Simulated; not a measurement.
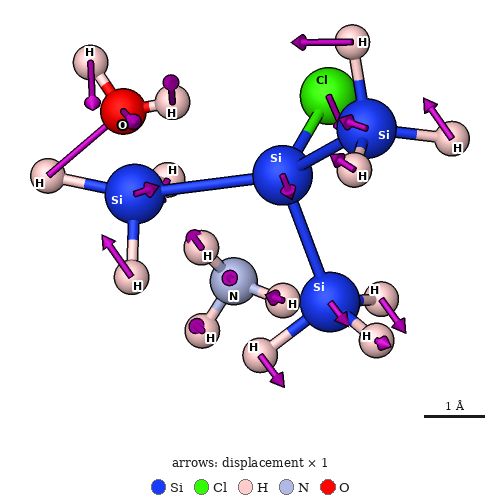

A relaxation of Si$_{4}$NH$_{14}$OCl (started from a transition state, displaced along its imaginary mode). The starting structure is drawn; purple arrows show the displacements, at their true length. The two geometries are superimposed by the best rigid fit.

A ball-and-stick model, seen at a tilt.

The calculation used RKS PBE0-D4/def2-TZVP. Set-up: force threshold 0.005 eV/Å; at most 200 steps.

### What did the optimiser do to the structure, and how much energy did it gain?

The atom that moves furthest after the best rigid fit is an H atom (1.95 Å). By element the largest moves are H 1.95 Å, O 1.63 Å, Cl 0.84 Å, Si 0.63 Å, N 0.55 Å. Among the contacts that change: O–Si 2.013 → 3.502 Å, N–Si 2.901 → 2.566 Å, Si–Si 2.607 → 2.334 Å, H–O 0.858 → 0.962 Å. Among the angles between lasting bonds that change: Si–Si–H 159.8° → 109.2°, Si–Si–Si 144.7° → 117.7°, Si–Si–H 84.1° → 109.5°. Among other motions, groups turn about Si–Si by about 20°. After 32 accepted moves (33 points after the start) the energy has fallen by 209.8 kJ/mol. Largest force component: 8.2 eV/Å at the start, 0.0034 eV/Å at the end. The line search rejected the trial step at point 12 of the run, counted from 0. The forces were under the threshold at step 27 (counted from 0), but the run went on from there. The run took about 110 s of wall time on a shared GPU.

Hardware used: one NVIDIA H100 GPU, with 4 threads of AMD EPYC 7R13. The host and GPU were shared with other jobs. The program was a development build.
